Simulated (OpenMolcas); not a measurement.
# C2H4O+ (SMILES CC=[O+]): CASSCF(5,5)/ANO-RCC-VDZ (DKH2)

Aim: the electrostatic solvation energy at fixed shape (PCM, ethanol) of C2H4O+ at CASSCF(5,5)/ANO-RCC-VDZ (DKH2), from 2 runs. 

Program for the calculation: OpenMolcas 26.06.

## (1) The system as given

C2H4O+: 7 atoms, total charge +1, spin state doublet. As SMILES, `CC=[O+]`. The shape is that of a GFN2-xTB optimisation.

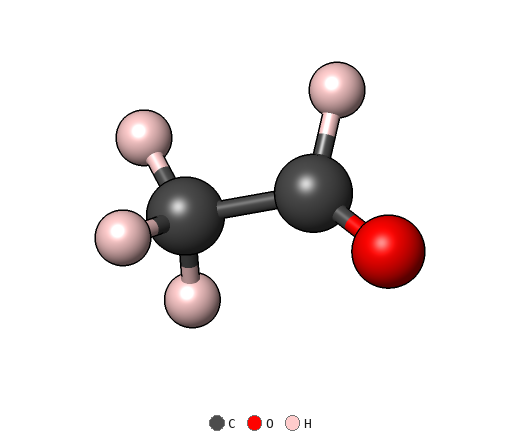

The structure, seen from a chosen angle (carbon dark grey, oxygen red, hydrogen pink).

## (2) A single-point energy at CASSCF(5,5)/ANO-RCC-VDZ (DKH2)

step2.inp reads:

```
* C2H4O CASSCF
&gateway
xbas
C.ANO-RCC-VDZ
O.ANO-RCC-VDZ
H.ANO-RCC-VDZ
End of Basis
zmat
C1
C2 1 1.47569
O3 2 1.16601 1 136.48251
H4 1 1.099812 2 106.82249 3 61.71752
H5 1 1.099741 4 109.30904 2 115.4916
H6 1 1.090615 5 108.92153 4 -118.54952
H7 2 1.147092 3 118.28212 1 179.81346
End of ZMAT
&seward
relativistic = R02E00
&rasscf
fileorb = $CurrDir/step1.UnaOrb
spin = 2
nactel = 5 0 0
inactive = 9
ras2 = 5
orblisting = Nothing
orbappear = Compact
```

Command:

```bash
$ export MOLCAS_MEM=1860
$ pymolcas step2.inp > step2.log
```

The program printed (excerpt; [...] marks lines left out):

```text
--- Start Module: gateway ---
[...]
--- Stop Module: gateway /rc=_RC_ALL_IS_WELL_ ---
--- Start Module: seward ---
[...]
      Basis functions           35
--- Stop Module: seward /rc=_RC_ALL_IS_WELL_ ---
[...]
--- Start Module: rasscf ---
[...]
      Number of active orbitals                  5
[...]
      Spin quantum number                      0.5
[...]
      Active orbitals                            5
[...]
      Number of CSFs                            75
[...]
      Number of root(s) required                 1
[...]
      Convergence after 17 iterations
[...]
      printout of CI-coefficients larger than  0.05 for root  1
      energy=    -152.664579
      conf/sym  11111     Coeff  Weight
             1  22u00  -0.97198 0.94474
             9  u2d0u  -0.08514 0.00725
            12  ud2u0   0.07406 0.00548
            19  u2u0d  -0.05110 0.00261
            20  uu2d0   0.09216 0.00849
            30  20u20  -0.13953 0.01947
[...]
      Natural orbitals and occupation numbers for root  1
      sym 1:   1.964350   1.938622   1.012190   0.061684   0.023153
      ************************************************************************************************************************
      *                                                    Final results                                                     *
[...]
::    RASSCF root number  1 Total energy:   -152.66457906
[...]
      Total electronic charge=   23.000000
      Total            charge=    1.000000
[...]
      Dipole Moment (debye):
      Origin of the operator (angstrom)=    0.2691   -0.0004    1.2606
                   X= -1.9797E+00               Y= -1.9060E-02               Z= -1.2429E+00           Total=  2.3376E+00
      Center of Charge (angstrom)
[...]
--- Stop Module: rasscf /rc=_RC_ALL_IS_WELL_ ---
[...]
```

Wall time 2.8 s (1 thread of Arm Neoverse V1, shared host); peak memory 0.41 GiB.

## (3) A single-point energy at CASSCF(5,5)/ANO-RCC-VDZ (DKH2, PCM ethanol)

step11.input reads:

```
>>> EXPORT MOLCAS_PRINT=2

&GATEWAY
 XBAS
 C.ANO-RCC-VDZ
 O.ANO-RCC-VDZ
 H.ANO-RCC-VDZ
 End of Basis
 ZMAT
 C1
 C2 1 1.47569
 O3 2 1.16601 1 136.48251
 H4 1 1.099812 2 106.82249 3 61.71752
 H5 1 1.099741 4 109.30904 2 115.4916
 H6 1 1.090615 5 108.92153 4 -118.54952
 H7 2 1.147092 3 118.28212 1 179.81346
 End of ZMAT
 RF-Input
 PCM-Model
 Solvent=ethanol
 End of RF-Input

&SEWARD
 Relativistic = R02E00

&RASSCF
 FileOrb = $CurrDir/step2.RasOrb
 Spin = 2
 Nactel = 5 0 0
 Inactive = 9
 Ras2 = 5
 OrbListing = Nothing
 OrbAppear = Compact
```

Command:

```bash
$ export MOLCAS_MEM=1860
$ pymolcas step11.input > step11.log
```

The program printed (excerpt; [...] marks lines left out):

```text
--- Start Module: gateway ---
[...]
--- Stop Module: gateway /rc=_RC_ALL_IS_WELL_ ---
--- Start Module: seward ---
[...]
      Basis functions           35
--- Stop Module: seward /rc=_RC_ALL_IS_WELL_ ---
[...]
--- Start Module: rasscf ---
[...]
      Number of active orbitals                  5
[...]
      Spin quantum number                      0.5
[...]
      Active orbitals                            5
[...]
      Number of CSFs                            75
[...]
      Number of root(s) required                 1
[...]
      Convergence after 14 iterations
[...]
      printout of CI-coefficients larger than  0.05 for root  1
      energy=    -152.766433
      conf/sym  11111     Coeff  Weight
             1  22u00  -0.97258 0.94592
             9  u2d0u  -0.08378 0.00702
            12  ud2u0   0.07748 0.00600
            19  u2u0d  -0.05028 0.00253
            20  uu2d0   0.09572 0.00916
            30  20u20  -0.13583 0.01845
[...]
      Natural orbitals and occupation numbers for root  1
      sym 1:   1.964670   1.939850   1.013546   0.060467   0.021467
      ************************************************************************************************************************
      *                                                    Final results                                                     *
[...]
::    RASSCF root number  1 Total energy:   -152.76643252
[...]
      Total electronic charge=   23.000000
      Total            charge=    1.000000
[...]
      Dipole Moment (debye):
      Origin of the operator (angstrom)=    0.2691   -0.0004    1.2606
                   X= -2.3090E+00               Y= -2.3067E-02               Z= -1.2380E+00           Total=  2.6201E+00
      Center of Charge (angstrom)
[...]
--- Stop Module: rasscf /rc=_RC_ALL_IS_WELL_ ---
[...]
```

Run time: 7.5 s. Hardware: 1 thread of Arm Neoverse V1, shared host; peak memory 0.38 GiB.

## (4) What came out

At CASSCF(5,5)/ANO-RCC-VDZ (DKH2):

| quantity | value |
| --- | --- |
| gas phase: total energy | -152.66458 Eh |
| PCM, ethanol: total energy | -152.76643 Eh |
| energy change from gas to solvent at fixed shape | -2.772 eV |

**Reading.** The solvent model (PCM, ethanol) lowers the energy by 2.77 eV (−64 kcal/mol) at the same shape. It holds the electrostatic part alone, without cavity or dispersion terms. Mulliken charges (gas phase) run from -0.31 on C1 to +0.28 on C2. Mulliken charges (PCM, ethanol) run from -0.32 on C1 to +0.31 on H7.
